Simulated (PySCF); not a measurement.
# C₂H₈ClPSi₂: NMR shifts at several levels of theory, part 2 of 2

PySCF 2.14.0. Atoms count from 0. Earlier steps stand in the parts before.

## 5. Nuclear shieldings: PBE/pcSseg-1

What the job is given:

```
{"job": {"kind": "nmr", "xc": "PBE", "basis": "pcSseg-1", "pop": false}, "charge": 0, "multiplicity": 1}
Cl    -1.002404    -6.262772    -4.584584
Si    -1.000104    -4.783412    -3.130983
C     -2.433269    -3.593574    -3.451748
C     -2.131986    -2.227503    -2.823285
Si    -0.398617    -1.679184    -3.366873
P      0.900238    -3.545210    -3.227697
H     -1.106416    -5.468066    -1.809978
H     -2.530499    -3.506260    -4.548493
H     -3.379923    -4.028358    -3.089476
H     -2.138757    -2.294038    -1.720975
H     -2.890178    -1.473984    -3.095651
H      0.166556    -0.572340    -2.538324
H     -0.426844    -1.254637    -4.800151
H      0.981067    -3.475494    -1.800527
```

Method: GIAO PBE/pcSseg-1 NMR shielding, non-relativistic, gas phase.

The log of the run:

```text
coarse grid: 13632 points
cycle   1  E = -1460.7046800218  dE =  3.014e-01  |g| = 5.372e-01  |ddm| = 3.505e+00
cycle   2  E = -1460.5703954929  dE =  1.343e-01  |g| = 8.800e-01  |ddm| = 1.507e+00
cycle   3  E = -1460.7796842864  dE = -2.093e-01  |g| = 1.003e-01  |ddm| = 1.034e+00
cycle   4  E = -1460.7823266820  dE = -2.642e-03  |g| = 4.789e-02  |ddm| = 2.214e-01
cycle   5  E = -1460.7829528032  dE = -6.261e-04  |g| = 9.816e-03  |ddm| = 8.335e-02
cycle   6  E = -1460.7829823484  dE = -2.955e-05  |g| = 3.248e-03  |ddm| = 1.922e-02
cycle   7  E = -1460.7829853032  dE = -2.955e-06  |g| = 9.137e-04  |ddm| = 5.764e-03
final grid: 112920 points
cycle   8  E = -1460.8279538099  dE = -2.034e-05  |g| = 1.052e-02  |ddm| = 2.916e-02
cycle   9  E = -1460.8278781906  dE =  7.562e-05  |g| = 1.926e-02  |ddm| = 3.013e-02
cycle  10  E = -1460.8279805518  dE = -1.024e-04  |g| = 1.521e-03  |ddm| = 2.280e-02
cycle  11  E = -1460.8279811517  dE = -5.999e-07  |g| = 4.108e-04  |ddm| = 3.137e-03
cycle  12  E = -1460.8279812063  dE = -5.458e-08  |g| = 7.429e-05  |ddm| = 7.252e-04
cycle  13  E = -1460.8279812076  dE = -1.269e-09  |g| = 1.691e-05  |ddm| = 1.111e-04
cycle  14  E = -1460.8279812077  dE = -8.367e-11  |g| = 4.239e-06  |ddm| = 3.031e-05
converged SCF energy = -1460.8279812077

GIAO shielding tensors (ppm)
atom      isotropic    diamagn.    paramagn.     s11        s22        s33       span
  0 Cl     913.540    1142.214    -228.674    875.261    914.399    950.959     75.698
  1 Si     285.299     875.175    -589.876    185.699    321.368    348.831    163.132
  2 C      159.523     246.287     -86.764    140.781    161.756    176.031     35.250
  3 C      167.505     257.966     -90.461    154.070    168.135    180.310     26.241
  4 Si     356.716     883.314    -526.598    269.986    376.531    423.631    153.645
  5 P      607.076     969.307    -362.231    547.876    614.885    658.467    110.591
  6 H       25.245      26.814      -1.569     21.308     23.976     30.453      9.144
  7 H       30.470      24.542       5.928     25.977     29.345     36.088     10.110
  8 H       29.366      24.632       4.734     24.043     28.020     36.035     11.991
  9 H       30.803      37.297      -6.494     26.418     28.096     37.894     11.476
 10 H       29.732      33.191      -3.459     24.226     27.140     37.829     13.603
 11 H       26.342      31.185      -4.844     22.422     24.090     32.513     10.091
 12 H       26.870      30.491      -3.620     22.925     24.687     32.999     10.075
 13 H       30.343      32.007      -1.663     25.210     26.223     39.597     14.387
```

Run time: 27 s. Hardware: 1 thread, shared host.

In short: δ C2 20.5, C3 12.5, Cl0 20, Si1 49.3, H6 5.95, H11 4.86 ppm.

## 6. Nuclear shieldings: BLYP/pcSseg-1

The job, as its differences from that of step 5:

```diff
@@ -1,2 +1,2 @@
-{"job": {"kind": "nmr", "xc": "PBE", "basis": "pcSseg-1", "pop": false}, "charge": 0, "multiplicity": 1}
+{"job": {"kind": "nmr", "xc": "BLYP", "basis": "pcSseg-1", "pop": false}, "charge": 0, "multiplicity": 1}
 Cl    -1.002404    -6.262772    -4.584584
```

With the program's defaults for keys left out, this is: GIAO BLYP/pcSseg-1 NMR shielding, non-relativistic, gas phase.

The log of the run:

```text
coarse grid: 13632 points
cycle   1  E = -1461.3864143334  dE =  3.003e-01  |g| = 5.794e-01  |ddm| = 3.500e+00
cycle   2  E = -1461.2271279974  dE =  1.593e-01  |g| = 9.559e-01  |ddm| = 1.626e+00
cycle   3  E = -1461.4735326562  dE = -2.464e-01  |g| = 1.067e-01  |ddm| = 1.116e+00
cycle   4  E = -1461.4765034554  dE = -2.971e-03  |g| = 5.327e-02  |ddm| = 2.368e-01
cycle   5  E = -1461.4772716851  dE = -7.682e-04  |g| = 1.062e-02  |ddm| = 9.008e-02
cycle   6  E = -1461.4773059405  dE = -3.426e-05  |g| = 3.762e-03  |ddm| = 2.116e-02
cycle   7  E = -1461.4773100231  dE = -4.083e-06  |g| = 9.681e-04  |ddm| = 6.483e-03
final grid: 112920 points
cycle   8  E = -1461.5180764488  dE = -1.467e-05  |g| = 7.513e-03  |ddm| = 2.196e-02
cycle   9  E = -1461.5180408564  dE =  3.559e-05  |g| = 1.359e-02  |ddm| = 2.254e-02
cycle  10  E = -1461.5180907248  dE = -4.987e-05  |g| = 1.143e-03  |ddm| = 1.585e-02
cycle  11  E = -1461.5180910857  dE = -3.610e-07  |g| = 3.916e-04  |ddm| = 2.551e-03
cycle  12  E = -1461.5180911358  dE = -5.006e-08  |g| = 5.385e-05  |ddm| = 7.085e-04
cycle  13  E = -1461.5180911364  dE = -6.712e-10  |g| = 1.724e-05  |ddm| = 8.905e-05
converged SCF energy = -1461.5180911364

GIAO shielding tensors (ppm)
atom      isotropic    diamagn.    paramagn.     s11        s22        s33       span
  0 Cl     906.502    1142.191    -235.689    865.004    902.263    952.239     87.235
  1 Si     272.909     875.041    -602.132    172.759    310.727    335.243    162.484
  2 C      154.190     245.019     -90.829    135.603    156.091    170.876     35.273
  3 C      162.112     257.583     -95.471    149.330    163.052    173.954     24.624
  4 Si     344.129     883.513    -539.384    258.022    364.327    410.038    152.016
  5 P      584.106     969.508    -385.403    523.992    589.997    638.328    114.336
  6 H       25.562      27.498      -1.936     21.632     24.346     30.710      9.078
  7 H       30.693      24.026       6.666     26.359     29.688     36.031      9.672
  8 H       29.561      24.594       4.967     24.490     28.369     35.825     11.335
  9 H       30.998      38.437      -7.440     26.796     28.405     37.792     10.996
 10 H       29.910      33.354      -3.443     24.664     27.469     37.598     12.934
 11 H       26.642      32.236      -5.594     22.833     24.428     32.664      9.830
 12 H       27.182      30.599      -3.417     23.341     25.047     33.158      9.816
 13 H       30.704      33.598      -2.894     25.723     26.778     39.611     13.888
```

Wall time 26 s (1 thread, shared host).

This run: δ C2 21.1, C3 13.2, Cl0 14, Si1 50.5, H6 5.80, H11 4.72 ppm.

## 7. Shielding tensors: BP86/pcSseg-1

The job, as its differences from that of step 6:

```diff
@@ -1,2 +1,2 @@
-{"job": {"kind": "nmr", "xc": "BLYP", "basis": "pcSseg-1", "pop": false}, "charge": 0, "multiplicity": 1}
+{"job": {"kind": "nmr", "xc": "BP86", "basis": "pcSseg-1", "pop": false}, "charge": 0, "multiplicity": 1}
 Cl    -1.002404    -6.262772    -4.584584
```

Method: GIAO BP86/pcSseg-1 NMR shielding, non-relativistic, gas phase.

The log of the run:

```text
coarse grid: 13632 points
cycle   1  E = -1461.6019089558  dE =  3.009e-01  |g| = 5.331e-01  |ddm| = 3.496e+00
cycle   2  E = -1461.4757306251  dE =  1.262e-01  |g| = 8.638e-01  |ddm| = 1.460e+00
cycle   3  E = -1461.6761312483  dE = -2.004e-01  |g| = 9.577e-02  |ddm| = 9.923e-01
cycle   4  E = -1461.6785167925  dE = -2.386e-03  |g| = 4.684e-02  |ddm| = 2.111e-01
cycle   5  E = -1461.6791137271  dE = -5.969e-04  |g| = 9.603e-03  |ddm| = 8.097e-02
cycle   6  E = -1461.6791420167  dE = -2.829e-05  |g| = 3.217e-03  |ddm| = 1.878e-02
cycle   7  E = -1461.6791449448  dE = -2.928e-06  |g| = 8.871e-04  |ddm| = 5.636e-03
final grid: 112920 points
cycle   8  E = -1461.7228302245  dE = -2.808e-05  |g| = 5.217e-03  |ddm| = 2.295e-02
cycle   9  E = -1461.7228227765  dE =  7.448e-06  |g| = 6.610e-03  |ddm| = 1.040e-02
cycle  10  E = -1461.7228335708  dE = -1.079e-05  |g| = 1.776e-03  |ddm| = 8.542e-03
cycle  11  E = -1461.7228343555  dE = -7.848e-07  |g| = 4.128e-04  |ddm| = 2.645e-03
cycle  12  E = -1461.7228344100  dE = -5.450e-08  |g| = 5.156e-05  |ddm| = 7.029e-04
cycle  13  E = -1461.7228344106  dE = -5.753e-10  |g| = 1.359e-05  |ddm| = 8.202e-05
converged SCF energy = -1461.7228344106

GIAO shielding tensors (ppm)
atom      isotropic    diamagn.    paramagn.     s11        s22        s33       span
  0 Cl     913.246    1142.254    -229.007    873.940    913.191    952.608     78.668
  1 Si     283.680     875.207    -591.526    183.855    320.278    346.909    163.054
  2 C      159.238     246.740     -87.502    140.524    161.543    175.648     35.123
  3 C      167.126     258.502     -91.376    153.725    167.795    179.858     26.133
  4 Si     354.889     883.498    -528.609    268.092    375.261    421.315    153.222
  5 P      603.191     969.466    -366.275    544.323    610.471    654.779    110.456
  6 H       25.317      26.941      -1.624     21.381     24.053     30.518      9.137
  7 H       30.538      24.415       6.124     26.063     29.421     36.131     10.068
  8 H       29.451      24.641       4.810     24.152     28.114     36.087     11.935
  9 H       30.879      37.693      -6.814     26.523     28.175     37.939     11.416
 10 H       29.815      33.323      -3.508     24.357     27.221     37.866     13.509
 11 H       26.419      31.421      -5.002     22.502     24.165     32.591     10.089
 12 H       26.942      30.557      -3.616     23.004     24.767     33.053     10.049
 13 H       30.422      32.375      -1.953     25.328     26.334     39.605     14.277
```

Run time: 26 s. Hardware: 1 thread, shared host.

Key values: δ C2 20.5, C3 12.6, Cl0 18, Si1 50.2, H6 5.95, H11 4.85 ppm.

## 8. Shielding tensors: OPBE/pcSseg-1

The job, as its differences from that of step 7:

```diff
@@ -1,2 +1,2 @@
-{"job": {"kind": "nmr", "xc": "BP86", "basis": "pcSseg-1", "pop": false}, "charge": 0, "multiplicity": 1}
+{"job": {"kind": "nmr", "xc": "OPBE", "basis": "pcSseg-1", "pop": false}, "charge": 0, "multiplicity": 1}
 Cl    -1.002404    -6.262772    -4.584584
```

With the program's defaults for keys left out, this is: GIAO OPBE/pcSseg-1 NMR shielding, non-relativistic, gas phase.

The log of the run:

```text
coarse grid: 13632 points
cycle   1  E = -1461.3226726790  dE =  2.754e-01  |g| = 4.740e-01  |ddm| = 3.538e+00
cycle   2  E = -1461.2359232395  dE =  8.675e-02  |g| = 7.405e-01  |ddm| = 1.397e+00
cycle   3  E = -1461.3852894214  dE = -1.494e-01  |g| = 8.245e-02  |ddm| = 8.924e-01
cycle   4  E = -1461.3871349672  dE = -1.846e-03  |g| = 3.503e-02  |ddm| = 1.747e-01
cycle   5  E = -1461.3874727804  dE = -3.378e-04  |g| = 9.548e-03  |ddm| = 6.429e-02
cycle   6  E = -1461.3875015644  dE = -2.878e-05  |g| = 2.527e-03  |ddm| = 1.757e-02
cycle   7  E = -1461.3875033361  dE = -1.772e-06  |g| = 8.452e-04  |ddm| = 4.743e-03
final grid: 112920 points
cycle   8  E = -1461.4140607429  dE = -1.858e-04  |g| = 2.051e-02  |ddm| = 7.069e-02
cycle   9  E = -1461.4139723638  dE =  8.838e-05  |g| = 2.391e-02  |ddm| = 5.362e-02
cycle  10  E = -1461.4141208865  dE = -1.485e-04  |g| = 5.760e-03  |ddm| = 4.066e-02
cycle  11  E = -1461.4141303728  dE = -9.486e-06  |g| = 1.507e-03  |ddm| = 9.426e-03
cycle  12  E = -1461.4141310341  dE = -6.613e-07  |g| = 1.978e-04  |ddm| = 2.208e-03
cycle  13  E = -1461.4141310447  dE = -1.054e-08  |g| = 6.132e-05  |ddm| = 3.620e-04
cycle  14  E = -1461.4141310458  dE = -1.105e-09  |g| = 1.877e-05  |ddm| = 1.139e-04
cycle  15  E = -1461.4141310459  dE = -1.232e-10  |g| = 5.242e-06  |ddm| = 4.025e-05
converged SCF energy = -1461.4141310459

GIAO shielding tensors (ppm)
atom      isotropic    diamagn.    paramagn.     s11        s22        s33       span
  0 Cl     933.920    1142.716    -208.795    896.945    935.764    969.053     72.108
  1 Si     316.984     875.081    -558.097    225.995    349.062    375.895    149.900
  2 C      166.647     246.923     -80.276    149.186    168.307    182.447     33.260
  3 C      173.624     258.718     -85.094    160.574    174.141    186.157     25.583
  4 Si     381.987     883.255    -501.268    302.540    399.547    443.873    141.332
  5 P      633.932     969.735    -335.804    575.364    636.596    689.835    114.472
  6 H       25.398      26.380      -0.982     21.495     24.061     30.639      9.143
  7 H       30.425      24.666       5.759     25.836     29.184     36.254     10.418
  8 H       29.444      24.510       4.934     23.930     27.908     36.493     12.563
  9 H       30.797      37.002      -6.206     26.417     27.927     38.047     11.630
 10 H       29.790      33.478      -3.688     24.157     27.027     38.185     14.028
 11 H       26.453      30.930      -4.477     22.509     24.143     32.707     10.198
 12 H       26.928      30.604      -3.676     23.008     24.679     33.097     10.089
 13 H       30.331      31.233      -0.902     25.099     26.047     39.847     14.749
```

Wall time 30 s (1 thread, shared host).

This run: δ C2 18.5, C3 11.5, Cl0 5, Si1 43.3, H6 5.83, H11 4.78 ppm.

## 9. Comparing the runs: NMR shifts

Shifts (ppm) of some atoms, chosen among heavy atoms and hydrogens apart, with basis size and wall time:

| run | C2 | C3 | H6 | H11 | Cl0 | Si1 | P5 | functions | time |
| --- | --- | --- | --- | --- | --- | --- | --- | --- | --- |
| HF/pcSseg-1 | 12.1 | 5.5 | 4.99 | 4.25 | -39 | 33.0 | -305.5 | 170 | 10 s |
| LDA/pcSseg-1 | 21.7 | 12.7 | 6.26 | 5.09 | 45 | 57.1 | -321.9 | 170 | 22 s |
| PBE/pcSseg-1 | 20.5 | 12.5 | 5.95 | 4.86 | 20 | 49.3 | -311.4 | 170 | 27 s |
| BLYP/pcSseg-1 | 21.1 | 13.2 | 5.80 | 4.72 | 14 | 50.5 | -298.6 | 170 | 26 s |
| BP86/pcSseg-1 | 20.5 | 12.6 | 5.95 | 4.85 | 18 | 50.2 | -308.7 | 170 | 26 s |
| OPBE/pcSseg-1 | 18.5 | 11.5 | 5.83 | 4.78 | 5 | 43.3 | -310.0 | 170 | 30 s |

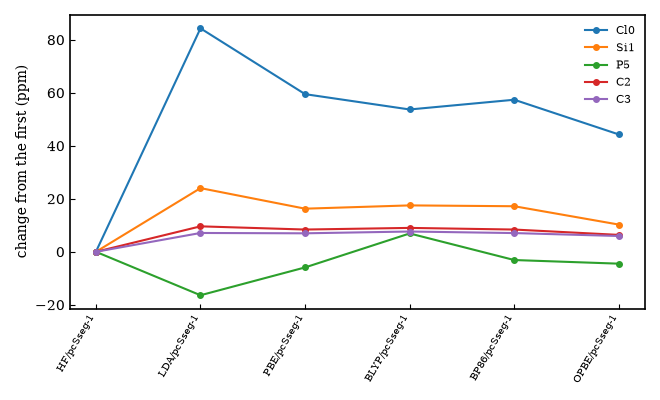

How five of the tabulated atoms move from run to run.

## 10. Outcome

What follows sums up all 2 parts.

| quantity | value |
| --- | --- |
| point group | C1 |
| rotational constants (main isotopes) | 2.49, 1.02, 0.81 GHz |
| 13C shifts against TMS (HF/pcSseg-1) | 12.1, 5.5 ppm |
| 1H shifts against TMS (HF/pcSseg-1) | 4.99, 4.25, 3.93, 1.41, 1.09, 0.38, 0.38, 0.02 ppm |
| 35Cl shifts against HCl (HF/pcSseg-1) | -39 ppm |
| 29Si shifts against TMS (HF/pcSseg-1) | 33.0, -22.0 ppm |
| 31P shifts against H3PO4 (HF/pcSseg-1) | -305.5 ppm |
| range of the shift of Cl0 | -39 to 45 ppm |

**Reading.** Single values in the summary come from the first run of each kind that ended normally (HF/pcSseg-1), which need not be the best level. Over 12 steps the energy fell by 0.141 eV; of the close pairs, Cl0–Si1 changed most, 2.018 to 2.074 Å. No frequency check was run at this level, so the end point may be a saddle. At HF/pcSseg-1: The widest tensor belongs to P5: span 136 ppm, with a paramagnetic part of -307 ppm. Across the 6 runs the shift of Cl0 moves most, between -39 (HF/pcSseg-1) and 45 ppm (LDA/pcSseg-1).
